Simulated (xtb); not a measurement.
**GFN1-xTB run of GeSiH3OF2 (SMILES [F][Ge]([F])[O][SiH3])**

Aim: the energy difference between two shapes of GeSiH3OF2 at GFN1-xTB, from 2 runs. 

The calculation is run with xtb 6.7.1.

3 further runs of the same task are left out: 3 set aside as unsound or not needed.

**1. Starting point**

GeSiH3OF2 has 8 atoms, charge 0, and is taken as a doublet. As SMILES, `[F][Ge]([F])[O][SiH3]`. Geometry: optimised at GFN2-xTB. This is one conformer, not always the lowest.

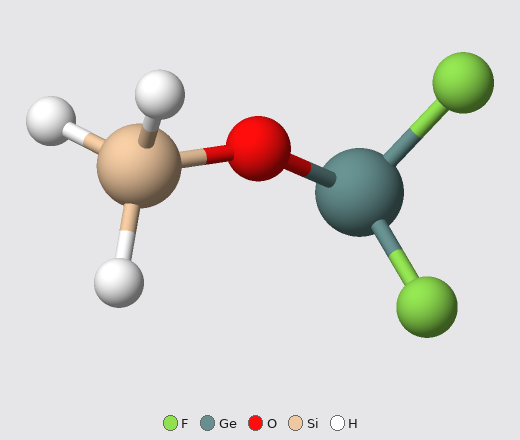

Viewed from a chosen angle; fluorine green, germanium teal, oxygen red, silicon light orange, hydrogen white.

**2. Energy and gradient at GFN1-xTB**

The input, detailed.inp:

```
$chrg 0
$spin 1
$end
```

The input, coord:

```
$coord
     -1.247653879262      1.255760804336     -4.819670891813  f
     -0.081314915143     -1.646272707990     -3.274611915058  ge
     -3.009596723340     -3.497202755277     -3.332777685174  f
     -0.220757805879     -0.653920828166     -0.010053342983  o
      1.018883634614      0.847504372372      2.335795976344  si
     -1.245140543516      0.936850623544      3.949886648432  h
      1.927445058073      3.355303220579      1.605473520960  h
      3.032178950530     -0.705737118503      3.440510971539  h
$end
```

Command:

```
$ xtb --json --gfn 1 -I detailed.inp --grad --parallel 1 -- coord > out.txt 2> xtb.err
```

Output:

```text
* xtb version 6.7.1
[...]
          :  # basis functions                  38          :
[...]
          :  # electrons                        31          :
[...]
          :  Hamiltonian                  GFN1-xTB          :
[...]
          :  net charge                          0          :
          :  unpaired electrons                  1          :
[...]
   *** convergence criteria satisfied after 13 iterations ***
[...]
         ::                     SUMMARY                     ::
         :::::::::::::::::::::::::::::::::::::::::::::::::::::
         :: total energy             -20.215337275498 Eh    ::
         :: gradient norm              0.039173201724 Eh/a0 ::
         :: HOMO-LUMO gap              5.639889284613 eV    ::
         ::.................................................::
         :: SCC energy               -20.263870435905 Eh    ::
         :: -> electrostatic           0.079181288058 Eh    ::
         :: repulsion energy           0.050802361325 Eh    ::
         :: dispersion energy         -0.002269200918 Eh    ::
         :: halogen bond corr.         0.000000000000 Eh    ::
         :: add. restraining           0.000000000000 Eh    ::
         :: total charge               0.000000000225 e     ::
         :::::::::::::::::::::::::::::::::::::::::::::::::::::
[...]
        16        1.0000           -0.4254124             -11.5761 (HOMO)
        17                         -0.2181503              -5.9362 (LUMO)
[...]
     #   Z sym  total        # sym  WBO       # sym  WBO       # sym  WBO
 ---------------------------------------------------------------------------
     1   9 f    1.172 --     2 ge   1.027
     2  32 ge   3.209 --     3 f    1.033     1 f    1.027     4 o    0.908
                             5 si   0.131
     3   9 f    1.178 --     2 ge   1.033
     4   8 o    2.479 --     5 si   1.447     2 ge   0.908
     5  14 si   4.307 --     4 o    1.447     7 h    0.920     8 h    0.914
                             6 h    0.865     2 ge   0.131
     6   1 h    0.994 --     5 si   0.865
     7   1 h    0.991 --     5 si   0.920
     8   1 h    0.992 --     5 si   0.914
 ---------------------------------------------------------------------------
[...]
          | TOTAL ENERGY              -20.215337275498 Eh   |
          | GRADIENT NORM               0.039173201724 Eh/α |
          | HOMO-LUMO GAP               5.639889284613 eV   |
           -------------------------------------------------
[...]
```

Standard error:

```text
normal termination of xtb
```

It took 0.03 s on 1 thread of Intel Xeon 6975P-C (Granite Rapids), shared host.

**3. The distorted shape: the charge distribution at GFN1-xTB**

The input, struc.tmol:

```
$coord
     -1.126987307300      1.348901625567     -4.732327750333  f
     -0.156350270373     -1.617556429800     -3.219131445765  ge
     -3.063376439121     -3.578653730701     -3.343352592567  f
     -0.252885039724     -0.673834762067      0.016965961147  o
      1.002439237878      0.980954941567      2.508722924282  si
     -1.107993670021      0.877649283512      3.798211560491  h
      1.997984754853      3.525522190981      1.606467516901  h
      3.090390074072     -0.701579721029      3.545999263268  h
$end
```

Command:

```
$ xtb struc.tmol --gfn 1 -u 1 --molden --vfukui | tee xtb.out
```

Output:

```text
* xtb version 6.7.1
[...]
          :  # basis functions                  38          :
[...]
          :  # electrons                        31          :
[...]
          :  Hamiltonian                  GFN1-xTB          :
[...]
          :  net charge                          0          :
          :  unpaired electrons                  1          :
[...]
   *** convergence criteria satisfied after 13 iterations ***
[...]
         ::                     SUMMARY                     ::
         :::::::::::::::::::::::::::::::::::::::::::::::::::::
         :: total energy             -20.197996047758 Eh    ::
         :: gradient norm              0.130626021178 Eh/a0 ::
         :: HOMO-LUMO gap              5.633658529986 eV    ::
         ::.................................................::
         :: SCC energy               -20.250040633087 Eh    ::
         :: -> electrostatic           0.082491507508 Eh    ::
         :: repulsion energy           0.054307871493 Eh    ::
         :: dispersion energy         -0.002263286164 Eh    ::
         :: halogen bond corr.         0.000000000000 Eh    ::
         :: add. restraining           0.000000000000 Eh    ::
         :: total charge               0.000000000004 e     ::
         :::::::::::::::::::::::::::::::::::::::::::::::::::::
[...]
        16        1.0000           -0.4192877             -11.4094 (HOMO)
        17                         -0.2122546              -5.7757 (LUMO)
[...]
     #   Z sym  total        # sym  WBO       # sym  WBO       # sym  WBO
 ---------------------------------------------------------------------------
     1   9 f    1.172 --     2 ge   1.031
     2  32 ge   3.238 --     1 f    1.031     3 f    1.027     4 o    0.987
                             5 si   0.114
     3   9 f    1.167 --     2 ge   1.027
     4   8 o    2.446 --     5 si   1.329     2 ge   0.987
     5  14 si   4.206 --     4 o    1.329     7 h    0.916     8 h    0.913
                             6 h    0.907     2 ge   0.114
     6   1 h    0.999 --     5 si   0.907
     7   1 h    0.991 --     5 si   0.916
     8   1 h    0.991 --     5 si   0.913
 ---------------------------------------------------------------------------
[...]
          | TOTAL ENERGY              -20.197996047758 Eh   |
          | GRADIENT NORM               0.130626021178 Eh/α |
          | HOMO-LUMO GAP               5.633658529986 eV   |
           -------------------------------------------------
[...]
```

Standard error:

```text
normal termination of xtb
```

It took 0.042 s on 1 thread of Intel Xeon 6975P-C (Granite Rapids), shared host.

Atomic charges (e):

```tsv
atom	Mulliken
F1	-0.292
Ge2	+0.749
F3	-0.291
O4	-0.409
Si5	+0.397
H6	-0.018
H7	-0.063
H8	-0.073
```

**4. What came out**

Level: GFN1-xTB.

```
                                    quantity         value
                   first shape: total energy  -20.21534 Eh
                  first shape: dipole moment        4.30 D
    first shape: HOMO energy (partly filled)     -11.58 eV
                    first shape: LUMO energy      -5.94 eV
              first shape: dispersion energy  -5.96 kJ/mol
       first shape: largest force on an atom    1.319 eV/Å
               distorted shape: total energy  -20.19800 Eh
              distorted shape: dipole moment        4.07 D
distorted shape: HOMO energy (partly filled)     -11.41 eV
                distorted shape: LUMO energy      -5.78 eV
          distorted shape: dispersion energy  -5.94 kJ/mol
      energy change with the atoms displaced      0.472 eV
```

With the atoms displaced the energy rises by 0.47 eV (10.9 kcal/mol). The first shape isn't relaxed at this level, so the change isn't measured from a minimum. The largest force (first shape) is 1.32 eV/Å: the shape isn't a stationary point for this species at this level. Mulliken charges (distorted shape) run from -0.41 on O4 to +0.75 on Ge2.
